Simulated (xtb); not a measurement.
## Run report: C3H6SSi, frequency calculation (part 1 of 2)

C3H6SSi, SMILES C=C([SiH3])C=S, computed with GFN2-xTB (xtb 6.7.1).

The geometry was optimised with GFN2-xTB.

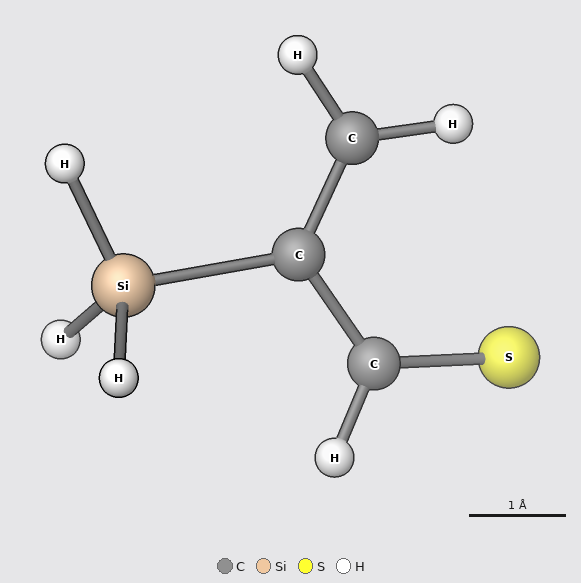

*The structure as given in the input (ball-and-stick view, seen at a tilt).*

Bond lengths as drawn: C–C 1.34 to 1.44 Å, C–H 1.08 to 1.09 Å, C–S 1.63 Å, C–Si 1.90 Å and H–Si 1.46 Å.

Summary:

```tsv
quantity	value
outcome	converged
electrons treated	28
total energy	−14.388619 hartree
dispersion energy	−0.008179 hartree
basis functions	38
HOMO	−9.69 eV
LUMO	−8.64 eV
zero-point energy	0.071189 hartree
dipole moment	3.46 D
wavenumbers, lowest and highest	54 and 3123 cm⁻¹
hardware	1 thread of Intel Xeon @ 2.50GHz (Skylake/Cascade Lake), 189 GiB of memory available, shared host
wall time	0.96 s
peak memory	0.072 GiB
```

Notes:

Settings chosen away from the usual ones: method = gfn2-xtb; task = frequencies; x = {"symmetry_threshold": 0.05}; geo = {"prev": "A"}.

Input (struc.xyz):
```
11

C     -0.941584     1.229180     0.249911
C     -0.207341     0.178047    -0.136939
Si     1.038004    -0.680615     1.010484
C     -0.324014    -0.340161    -1.475149
S     -1.584943    -0.102573    -2.477286
H     -0.883782     1.626516     1.248548
H     -1.608643     1.730153    -0.436570
H      0.661914    -2.089451     1.133254
H      0.998351    -0.009002     2.306968
H      2.363223    -0.568204     0.397783
H      0.488804    -0.973889    -1.821003
```

File xtb.inp:
```
$symmetry
   desy=0.05
$end
```

Launched with:
```bash
xtb --gfn2 --hess -I xtb.inp --chrg 0 -- struc.xyz | tee struc.out
```

What the program printed:
```
* xtb version 6.7.1
   ID    Z sym.   atoms
    1    6 C      1, 2, 4
    2   14 Si     3
    3   16 S      5
    4    1 H      6-11

           -------------------------------------------------
          |                Calculation Setup                |
           -------------------------------------------------

          program call               : xtb --gfn2 --hess -I xtb.inp --chrg 0 -- struc.xyz
          coordinate file            : struc.xyz
          omp threads                :                     1

           -------------------------------------------------
          |                 G F N 2 - x T B                 |
           -------------------------------------------------

      * Hamiltonian:
        H0-scaling (s, p, d)           1.850000    2.230000    2.230000
        zeta-weighting                 0.500000
      * Dispersion:
        s8                             2.700000
        a1                             0.520000
        a2                             5.000000
        s9                             5.000000
      * Repulsion:
        kExp                           1.500000    1.000000
        rExp                           1.000000
      * Coulomb:
        alpha                          2.000000
        third order                    shell-resolved
        anisotropic                    true
        a3                             3.000000
        a5                             4.000000
        cn-shift                       1.200000
        cn-exp                         4.000000
        max-rad                        5.000000

          ...................................................
          :                      SETUP                      :
          :.................................................:
          :  # basis functions                  38          :
          :  # atomic orbitals                  36          :
          :  # shells                           18          :
          :  # electrons                        28          :
          :  max. iterations                   250          :
          :  Hamiltonian                  GFN2-xTB          :
          :  restarted?                      false          :
          :  GBSA solvation                  false          :
          :  PC potential                    false          :
          :  electronic temp.          300.0000000     K    :
          :  accuracy                    1.0000000          :
          :  -> integral cutoff          0.2500000E+02      :
          :  -> integral neglect         0.1000000E-07      :
          :  -> SCF convergence          0.1000000E-05 Eh   :
          :  -> wf. convergence          0.1000000E-03 e    :
          :  Broyden damping             0.4000000          :
          :  net charge                          0          :
          :  unpaired electrons                  0          :
          ...................................................

 iter      E             dE          RMSdq      gap      omega  full diag
   1    -14.4780865 -0.144781E+02  0.610E+00    2.08       0.0  T
   2    -14.5463055 -0.682190E-01  0.382E+00    0.96       1.0  T
   3    -14.5635159 -0.172105E-01  0.250E+00    1.44       1.0  T
   4    -14.5799345 -0.164185E-01  0.107E+00    1.04       1.0  T
   5    -14.5798196  0.114905E-03  0.606E-01    1.06       1.0  T
   6    -14.5798241 -0.447358E-05  0.260E-01    1.04       1.0  T
   7    -14.5801230 -0.298941E-03  0.132E-01    1.04       1.0  T
   8    -14.5801457 -0.227499E-04  0.542E-02    1.04       1.0  T
   9    -14.5801584 -0.126531E-04  0.142E-02    1.05       2.1  T
  10    -14.5801585 -0.807048E-07  0.548E-03    1.05       5.5  T
  11    -14.5801586 -0.745341E-07  0.152E-03    1.05      19.9  T
  12    -14.5801586 -0.162424E-08  0.625E-04    1.05      48.2  T
  13    -14.5801586 -0.302251E-09  0.190E-04    1.05     159.0  T

   *** convergence criteria satisfied after 13 iterations ***

         #    Occupation            Energy/Eh            Energy/eV
      -------------------------------------------------------------
         1        2.0000           -0.7429198             -20.2159
       ...           ...                  ...                  ...
         8        2.0000           -0.4822610             -13.1230
         9        2.0000           -0.4662191             -12.6865
        10        2.0000           -0.4460158             -12.1367
        11        2.0000           -0.4447374             -12.1019
        12        2.0000           -0.4158959             -11.3171
        13        2.0000           -0.4106469             -11.1743
        14        2.0000           -0.3560013              -9.6873 (HOMO)
        15                         -0.3175411              -8.6407 (LUMO)
        16                         -0.2328066              -6.3350
        17                         -0.1999565              -5.4411
        18                         -0.1953264              -5.3151
        19                         -0.1742833              -4.7425
       ...                                ...                  ...
        36                          0.6925879              18.8463
      -------------------------------------------------------------
                  HL-Gap            0.0384603 Eh            1.0466 eV
             Fermi-level           -0.3367712 Eh           -9.1640 eV

 SCC (total)                   0 d,  0 h,  0 min,  0.018 sec
 SCC setup                      ...        0 min,  0.000 sec (  0.664%)
 Dispersion                     ...        0 min,  0.000 sec (  0.706%)
 classical contributions        ...        0 min,  0.000 sec (  0.156%)
 integral evaluation            ...        0 min,  0.003 sec ( 17.915%)
 iterations                     ...        0 min,  0.009 sec ( 53.248%)
 molecular gradient             ...        0 min,  0.005 sec ( 26.297%)
 printout                       ...        0 min,  0.000 sec (  0.876%)

         :::::::::::::::::::::::::::::::::::::::::::::::::::::
         ::                     SUMMARY                     ::
         :::::::::::::::::::::::::::::::::::::::::::::::::::::
         :: total energy             -14.388619458545 Eh    ::
         :: gradient norm              0.000018776964 Eh/a0 ::
         :: HOMO-LUMO gap              1.046557236512 eV    ::
         ::.................................................::
         :: SCC energy               -14.580147245434 Eh    ::
         :: -> isotropic ES            0.016476022948 Eh    ::
         :: -> anisotropic ES          0.001815381012 Eh    ::
         :: -> anisotropic XC          0.011887482524 Eh    ::
         :: -> dispersion             -0.008179211855 Eh    ::
         :: repulsion energy           0.191527786889 Eh    ::
         :: add. restraining           0.000000000000 Eh    ::
         :: total charge               0.000000000000 e     ::
         :::::::::::::::::::::::::::::::::::::::::::::::::::::

           -------------------------------------------------
          |                Numerical Hessian                |
           -------------------------------------------------
step length          :   0.00500
SCC accuracy         :   0.30000
Hessian scale factor :   1.00000
frozen atoms in %    :   0.00000    0
RMS gradient         :   0.00002
estimated CPU  time      0.01 min

writing file <hessian>.

 projected vibrational frequencies (cm⁻¹)
eigval :       -0.00    -0.00    -0.00     0.00     0.00     0.00
eigval :       54.02    64.44   188.05   263.35   328.68   390.25
eigval :      540.70   546.48   613.53   718.82   765.18   779.37
eigval :      786.86   804.27   915.33   946.78  1063.19  1185.60
eigval :     1314.67  1390.71  1604.19  2261.30  2271.50  2291.28
eigval :     2965.01  3071.27  3123.41
           -------------------------------------------------
          |                Property Printout                |
           -------------------------------------------------

    * Orbital Energies and Occupations

         #    Occupation            Energy/Eh            Energy/eV
      -------------------------------------------------------------
         1        2.0000           -0.7429200             -20.2159
         2        2.0000           -0.7049432             -19.1825
         3        2.0000           -0.6338898             -17.2490
         4        2.0000           -0.6040432             -16.4369
         5        2.0000           -0.5481312             -14.9154
         6        2.0000           -0.5152918             -14.0218
         7        2.0000           -0.4919480             -13.3866
         8        2.0000           -0.4822609             -13.1230
         9        2.0000           -0.4662190             -12.6865
        10        2.0000           -0.4460158             -12.1367
        11        2.0000           -0.4447374             -12.1019
        12        2.0000           -0.4158961             -11.3171
        13        2.0000           -0.4106469             -11.1743
        14        2.0000           -0.3560015              -9.6873 (HOMO)
        15                         -0.3175410              -8.6407 (LUMO)
        16                         -0.2328068              -6.3350
        17                         -0.1999568              -5.4411
        18                         -0.1953265              -5.3151
        19                         -0.1742836              -4.7425
        20                         -0.1309082              -3.5622
        21                         -0.0896623              -2.4398
        22                         -0.0630999              -1.7170
        23                          0.0069189               0.1883
        24                          0.0094007               0.2558
        25                          0.0208224               0.5666
       ...                                ...                  ...
        36                          0.6925877              18.8463
      -------------------------------------------------------------
                  HL-Gap            0.0384606 Eh            1.0466 eV
             Fermi-level           -0.3367713 Eh           -9.1640 eV
```
